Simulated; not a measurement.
# Interface layers in NbN/MoS2/NbN, part 2 of 7

Aim: how does a layer inserted at one face change the conductance of NbN/MoS2/NbN? Both electrodes are NbN rock salt(111); the barrier is MoS2 2H layers (two layers in the relaxed core). In the first transport cell, after relaxation, the nearest pair of electrode and barrier is N–S at 3.30 Å, at a slant, too long for a bond, at the lower face and N–S at 3.30 Å, at a slant, too long for a bond, at the upper one. A gap without bonds adds to the barrier. Added layers are forced onto the same net, whatever their own spacing. All share a net of side 3.125 Å, which strains the lower electrode by +0.0 % and the barrier by -1.4 %, against typed lattice constants near PBE's. The first steps treat the bulk electrodes alone.

PBE+D3(BJ) DFT, plane waves, PAW files (the session's first sound run).

So far: The structure; The strained electrode.

### 3. Relaxing the interfaces, 14 atoms, spin none, start network

System of this step: NbN/MoS2/NbN. The cell holds 14 atoms: 4 Nb, 4 N, 4 S and 2 Mo. Cell: a = 3.125 Å, b = 3.125 Å, c = 38.751 Å, α = 90.0°, β = 90.0°, γ = 120.0°. Vacuum lies along c.

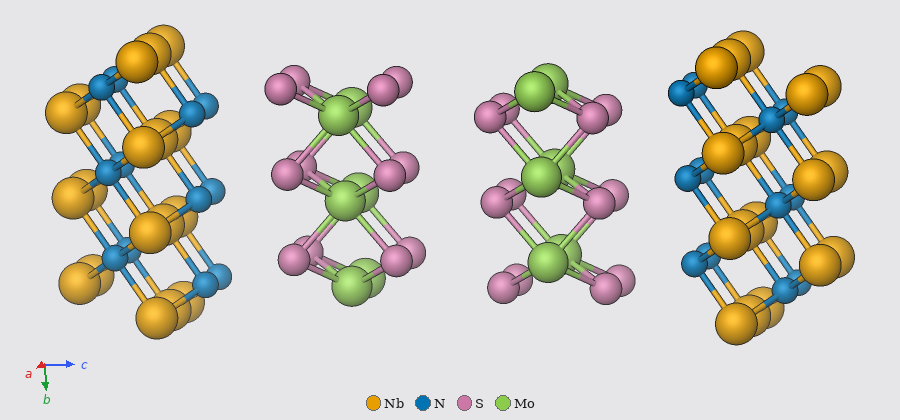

The cell of this step (niobium orange, nitrogen blue, sulfur pink, molybdenum green). 2×3×1 cells are drawn. Some periodic images of atoms are drawn too.

The starting distances are typed guesses, too rough for a quantity that is exponential in distance. A short slab in vacuum serves: only the barrier and the layers next to it are taken over, and later cells can add or drop layers in the barrier's middle. The dipole correction removes the field that unlike faces would set up across the vacuum. Dispersion is added because the sheets are held by van der Waals forces.

Contents of input.yaml:

```yaml
crystal:
  lattice:
    - [3.125, 0.0, 0.0]
    - [-1.5625, 2.7063293868, 0.0]
    - [0.0, 0.0, 38.7513709557]
  atoms:
    - { symbol: Nb, position: [0.33333333, 0.66666667, 0.206444309] }
    - { symbol: "N", position: [0.66666667, 0.33333333, 0.2393737717] }
    - { symbol: Nb, position: [0.0, 0.0, 0.2723032345] }
    - { symbol: "N", position: [0.33333333, 0.66666667, 0.3052326972] }
    - { symbol: S, position: [0.66666667, 0.33333333, 0.3800687592] }
    - { symbol: Mo, position: [0.33333333, 0.66666667, 0.4203253995] }
    - { symbol: S, position: [0.66666667, 0.33333333, 0.4605820397] }
    - { symbol: S, position: [0.33333333, 0.66666667, 0.5394179603] }
    - { symbol: Mo, position: [0.66666667, 0.33333333, 0.5796746005] }
    - { symbol: S, position: [0.33333333, 0.66666667, 0.6199312408] }
    - { symbol: "N", position: [0.66666667, 0.33333333, 0.6947673028] }
    - { symbol: Nb, position: [0.0, 0.0, 0.7276967655] }
    - { symbol: "N", position: [0.33333333, 0.66666667, 0.7606262283] }
    - { symbol: Nb, position: [0.66666667, 0.33333333, 0.793555691] }
kpoints:
  mp_grid: { grid: [8, 8, 1] }
scf:
  occupations: { method: fermi_dirac, width: 0.1 }
  max_iter: 150
hamiltonian:
  xc: pbe
  dispersion: d3bj
efield:
  axis: 3
  dipole_correction: true
relax:
  f_tol: 0.04
  max_steps: 60
output:
  forces: true
```

The run is started by

```console
> dft run input.yaml --threads 8 --pin off --max-ram 24576MiB --backend cpu --events-out ev --progress --plain --runs-dir out
```

Numbers of over 12 decimals in the logs are rounded to 6 here.

What it wrote:

```text
[...]
Crystal: 14 atoms, lattice volume = 327.731 Å³
Basis set: ecut = 420 eV, 6381 PW (Γ), exchange–correlation on 48×48×540 points (8 copies of the dense FFT grid, shifted against one another)
Bands: 76, of which v1, the nominal top of the filled ones, is band 62 counted from 1 (61 counted from 0)
Symmetry: 6 space group operations
k-points: 10 of 64 (time reversal used)
[...]
SCF iter   1: F=—  HF=-33277.436344 eV  |F-HF|=—  |Δ(HF+E_count)|=         —  Δρ=6.04e-3  dr2=7.81e-1  ethr=1.77e-3  p=0.000 e·Å  D=2.43e-13 V/Å  ΔV_dip=-0.00 eV  dr2_dipole=1.55e-8  V_vac-E_F(+/−)=5.10/5.09 eV  ⟨swp⟩=7.5  Hψ=3613  notcnv=0
efield: sawtooth ramp at fractional position 0.9500 (placed from the atoms, in the widest stretch of the axis that holds none; the zero of the levels goes with the place), width 0.1000; the density the first Hamiltonian is built on has a dipole p = 0.000 e·Å; the dipole correction subtracts the counter field D = 2.43e-13 V/Å, which shifts the + side's vacuum level by -0.00 eV against the − side's; the planar-averaged density in the ramp window peaks in size at 1.1e-4 e/Å³
[...]
SCF iter   2: F=—  HF=-33278.770111 eV  |F-HF|=—  |Δ(HF+E_count)|=    1.33e0  Δρ=2.54e-2  dr2=1.48e2  ethr=6.30e-4  p=-0.000 e·Å  D=-1.11e-5 V/Å  ΔV_dip=0.00 eV  dr2_dipole=6.96e-4  V_vac-E_F(+/−)=4.04/4.04 eV  ⟨swp⟩=3.2  Hψ=1329  notcnv=0  recentre
[...]
SCF iter  11: F=-33277.373797 eV  HF=-33277.373814 eV  |F-HF|=1.71e-5  |Δ(HF+E_count)|=   1.81e-6  Δρ=2.26e-5  dr2=1.80e-5  ethr=3.23e-8  p=0.000 e·Å  D=4.80e-7 V/Å  ΔV_dip=-0.00 eV  dr2_dipole=3.64e-9  V_vac-E_F(+/−)=4.67/4.67 eV  ⟨swp⟩=4.0  Hψ=2997  notcnv=0
WARN: efield: at this solve's end the planar-averaged density reaches 1.34e-5 e/Å³ inside the ramp window [0.9242, 0.0758] (bound 1e-5 e/Å³); the window's nearer edge stands 5.06 Å from this solve's nearest atom along the axis. Its work functions, free energy, forces, stress, dipole, levels and responses can be off, and this figure does not tell by how much. A short vacuum, a low `basis.ecutwfc` or `basis.ecutrho_ratio` and negative occupations (`scf.occupations.method`) can put density there. See the manual's quickstart, § The vacuum guard
SCF 1 converged in 11 iterations: F = -33277.373797 eV  dr2 = 1.80e-5
[...]
relax step   1: F+E_penalty+E_count = -33277.37379732 eV  Δ(F+E_penalty+E_count) = +0.000e0 eV  max|allowed force component| = 4.200e0 eV/Å  Δτ_max = 0.0000 Å  (11 SCF iters, dr2 threshold 4.00e-5 eV, accepted)
[...]
SCF iter   1: F=—  HF=-33279.336025 eV  |F-HF|=—  |Δ(HF+E_count)|=         —  Δρ=1.73e-2  dr2=9.65e-1  ethr=7.39e-4  p=0.000 e·Å  D=4.80e-7 V/Å  ΔV_dip=-0.00 eV  dr2_dipole=7.88e-10  V_vac-E_F(+/−)=4.68/4.68 eV  ⟨swp⟩=1.1  Hψ=2838  notcnv=0
efield: sawtooth ramp at fractional position 0.9500 (handed on by an earlier solve), width 0.1000; the density the first Hamiltonian is built on has a dipole p = 0.000 e·Å; the dipole correction subtracts the counter field D = 4.80e-7 V/Å, which shifts the + side's vacuum level by -0.00 eV against the − side's; the planar-averaged density in the ramp window peaks in size at 7.5e-6 e/Å³
[...]
SCF iter   2: F=—  HF=-33279.332747 eV  |F-HF|=—  |Δ(HF+E_count)|=   3.28e-3  Δρ=1.68e-2  dr2=1.26e0  ethr=7.39e-4  p=0.000 e·Å  D=1.03e-7 V/Å  ΔV_dip=-0.00 eV  dr2_dipole=9.30e-8  V_vac-E_F(+/−)=4.72/4.72 eV  ⟨swp⟩=3.7  Hψ=1848  notcnv=0
[...]
SCF iter   8: F=-33279.063976 eV  HF=-33279.063967 eV  |F-HF|=8.93e-6  |Δ(HF+E_count)|=   2.11e-6  Δρ=5.66e-5  dr2=8.84e-6  ethr=8.06e-8  p=0.000 e·Å  D=7.79e-9 V/Å  ΔV_dip=-0.00 eV  dr2_dipole=7.86e-12  V_vac-E_F(+/−)=4.76/4.76 eV  ⟨swp⟩=3.2  Hψ=2837  notcnv=0
[...]
SCF 2 converged in 8 iterations: F = -33279.063976 eV  dr2 = 8.84e-6
relax step   2: F+E_penalty+E_count = -33279.06397551 eV  Δ(F+E_penalty+E_count) = -1.690e0 eV  max|allowed force component| = 1.134e0 eV/Å  Δτ_max = 0.1956 Å  (8 SCF iters, dr2 threshold 1.00e-4 eV, accepted)
[...]
SCF iter   8: F=-33279.170706 eV  HF=-33279.170698 eV  |F-HF|=7.91e-6  |Δ(HF+E_count)|=   3.61e-5  Δρ=6.28e-5  dr2=1.46e-5  ethr=6.49e-8  p=0.000 e·Å  D=1.01e-7 V/Å  ΔV_dip=-0.00 eV  dr2_dipole=2.95e-11  V_vac-E_F(+/−)=4.79/4.79 eV  ⟨swp⟩=3.5  Hψ=2896  notcnv=0
SCF 3 converged in 8 iterations: F = -33279.170706 eV  dr2 = 1.46e-5
[...]
relax step   3: F+E_penalty+E_count = -33279.17070595 eV  Δ(F+E_penalty+E_count) = -1.067e-1 eV  max|allowed force component| = 1.739e-1 eV/Å  Δτ_max = 0.1930 Å  (8 SCF iters, dr2 threshold 8.04e-5 eV, accepted)
[...]
relax step   4: F+E_penalty+E_count = -33279.19240506 eV  Δ(F+E_penalty+E_count) = -2.170e-2 eV  max|allowed force component| = 1.984e-1 eV/Å  Δτ_max = 0.1507 Å  (9 SCF iters, dr2 threshold 1.89e-6 eV, accepted)
[...]
relax step   5: F+E_penalty+E_count = -33279.20081936 eV  Δ(F+E_penalty+E_count) = -8.414e-3 eV  max|allowed force component| = 7.911e-2 eV/Å  Δτ_max = 0.1905 Å  (10 SCF iters, dr2 threshold 2.46e-6 eV, accepted)
SCF iter   1: F=—  HF=-33279.213323 eV  |F-HF|=—  |Δ(HF+E_count)|=         —  Δρ=4.23e-3  dr2=7.93e-2  ethr=1.30e-3  p=0.000 e·Å  D=1.93e-8 V/Å  ΔV_dip=-0.00 eV  dr2_dipole=2.07e-8  V_vac-E_F(+/−)=4.79/4.79 eV  ⟨swp⟩=3.9  Hψ=1587  notcnv=0
[...]
SCF iter  10: F=-33279.203399 eV  HF=-33279.203399 eV  |F-HF|=2.92e-8  |Δ(HF+E_count)|=   6.42e-8  Δρ=2.48e-6  dr2=5.06e-8  ethr=8.06e-11  p=-0.000 e·Å  D=-1.46e-8 V/Å  ΔV_dip=0.00 eV  dr2_dipole=2.98e-9  V_vac-E_F(+/−)=4.80/4.80 eV  ⟨swp⟩=5.1  Hψ=2606  notcnv=0
SCF 6 converged in 10 iterations: F = -33279.203399 eV  dr2 = 5.06e-8
relax step   6: F+E_penalty+E_count = -33279.20339909 eV  Δ(F+E_penalty+E_count) = -2.580e-3 eV  max|allowed force component| = 2.815e-2 eV/Å  Δτ_max = 0.0538 Å  (10 SCF iters, accepted)
SCF converged after 10 iterations
Free energy (F): -33279.203399 eV
[...]
Internal energy: -33279.066153 eV  (E = F + TS)
E sigma→0 (E₀):  -33279.134776 eV
Entropy (-TS):   -0.137246 eV (-9.803 meV/atom)
Fermi energy:    6.624256 eV
Dipole field:    D = -0.000057 V/Å  (p = -0.000104 e·Å, saw-weighted, corrected)
Work function:   Φ+ = 4.8008 eV   Φ− = 4.7986 eV
Levels:          The Fermi level and band energies are counted from a zero that moves with the ramp; work functions are not
[...]
--- Forces (eV/Å), atoms counted from 1 ---
  atom   1  Nb     0.00000000    -0.00000000     0.02723370
  atom   2  N      0.00000000     0.00000000     0.02813637
  atom   3  Nb     0.00000000    -0.00000000    -0.02535587
  atom   4  N      0.00000000    -0.00000000    -0.02547977
  atom   5  S      0.00000000    -0.00000000    -0.01034067
  atom   6  Mo     0.00000000     0.00000000    -0.00116130
  atom   7  S      0.00000000    -0.00000000    -0.02662923
  atom   8  S      0.00000000     0.00000000     0.02656416
  atom   9  Mo     0.00000000     0.00000000     0.00125208
  atom  10  S      0.00000000     0.00000000     0.01034087
  atom  11  N      0.00000000     0.00000000     0.02543726
  atom  12  Nb     0.00000000     0.00000000     0.02544872
  atom  13  N      0.00000000    -0.00000000    -0.02814657
  atom  14  Nb     0.00000000     0.00000000    -0.02729096
  max |Σ_I F_I| component: 8.80e-6 eV/Å
--- Relaxed structure (6 steps of the walk, 6 accepted, 0 SCFs on fresh bases) ---
  F+E_penalty+E_count = -33279.20339909 eV   max|allowed force component| = 2.815e-2 eV/Å
  atoms:
    - { symbol: Nb, position: [0.333333, 0.666667, 0.221254] }
    - { symbol: N, position: [0.666667, 0.333333, 0.251903] }
    - { symbol: Nb, position: [-2.4089592294941943e-17, 0, 0.287457] }
    - { symbol: N, position: [0.333333, 0.666667, 0.311235] }
    - { symbol: S, position: [0.666667, 0.333333, 0.382458] }
    - { symbol: Mo, position: [0.333333, 0.666667, 0.423061] }
    - { symbol: S, position: [0.666667, 0.333333, 0.463590] }
    - { symbol: S, position: [0.333333, 0.666667, 0.536410] }
    - { symbol: Mo, position: [0.666667, 0.333333, 0.576939] }
    - { symbol: S, position: [0.333333, 0.666667, 0.617542] }
    - { symbol: N, position: [0.666667, 0.333333, 0.688764] }
    - { symbol: Nb, position: [2.4089861382959958e-17, 0, 0.712543] }
    - { symbol: N, position: [0.333333, 0.666667, 0.748097] }
    - { symbol: Nb, position: [0.666667, 0.333333, 0.778746] }
```

Run time: 19 s. Hardware: 8 threads of Arm Neoverse V2, shared host; peak memory 1.3 GiB; 2.3 min of CPU time.

The steps of the relaxation:

```
step  energy less that of the first step (eV)  largest force component (eV/Å)
   1                                   0.0000                          4.2000
   2                                  -1.6902                          1.1344
   3                                  -1.7969                          0.1739
   4                                  -1.8186                          0.1984
   5                                  -1.8270                          0.0791
   6                                  -1.8296                          0.0281
```

The run keeps the 6 symmetry operations that it works with, so distortions that break them were not tested.

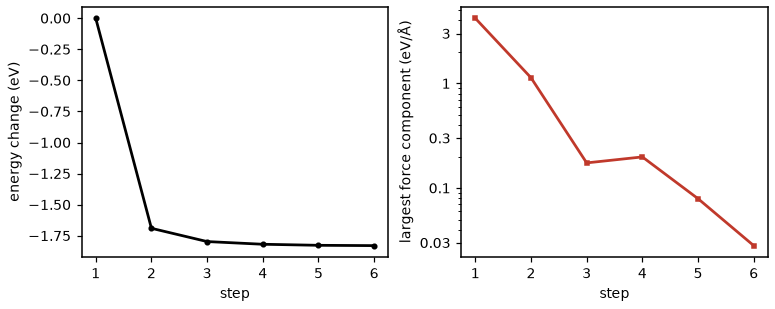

Energy and largest force along the relaxation.

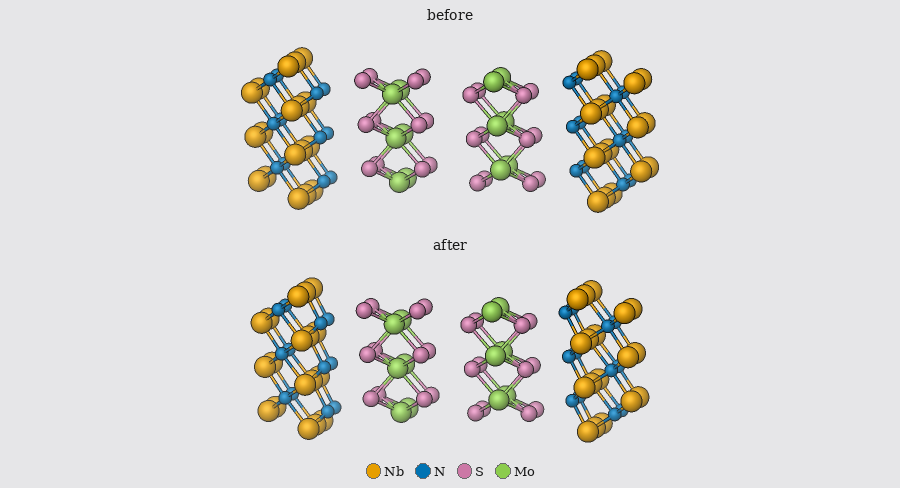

Before and after, at one scale.

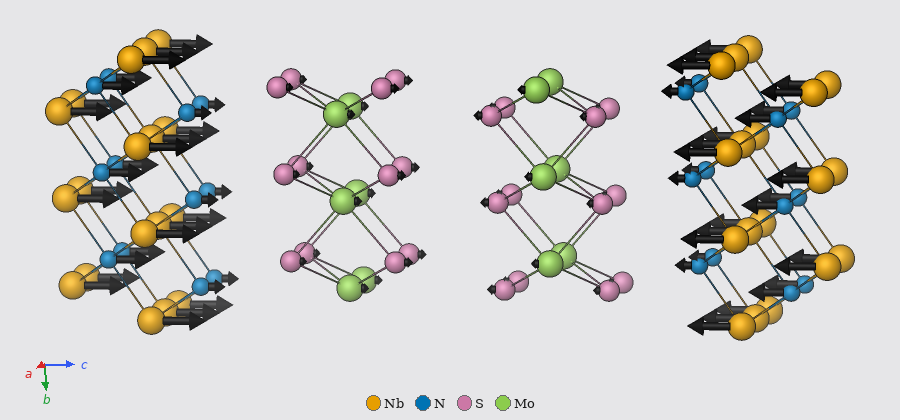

Displacements in the relaxation, exaggerated; the longest in the cell stands for 0.59 Å. 2×3×1 cells are drawn. Some periodic images of atoms are drawn too.

The atoms that moved most (Å):

```
atom     dx     dy      dz  length
Nb12  0.000  0.000  -0.587   0.587
 Nb3  0.000  0.000   0.587   0.587
Nb14  0.000  0.000  -0.574   0.574
 Nb1  0.000  0.000   0.574   0.574
 N13  0.000  0.000  -0.486   0.486
  N2  0.000  0.000   0.486   0.486
 N11  0.000  0.000  -0.233   0.233
  N4  0.000  0.000   0.233   0.233
```

Numbers from this step:

| Property | Result |
| --- | --- |
| free energy | -33279.2034 eV |
| Fermi energy | 6.624 eV |

The largest force component on a free atom ends at 0.028 eV/Å. At one or more of this run's solves the program warned of density in the dipole ramp over its bound, where dipole, forces and levels can be off.

[end of part 2 of 7]

[Logs are printed without paths, hosts, clocks, repeated set-up lines and the standing remarks that a program may print on its own settings, such as how far it seeks lower states.]

[Hosts, paths, dates, database ids (printed as entryN), source tags and the programs' standing remarks are cut or masked in the printed files.]
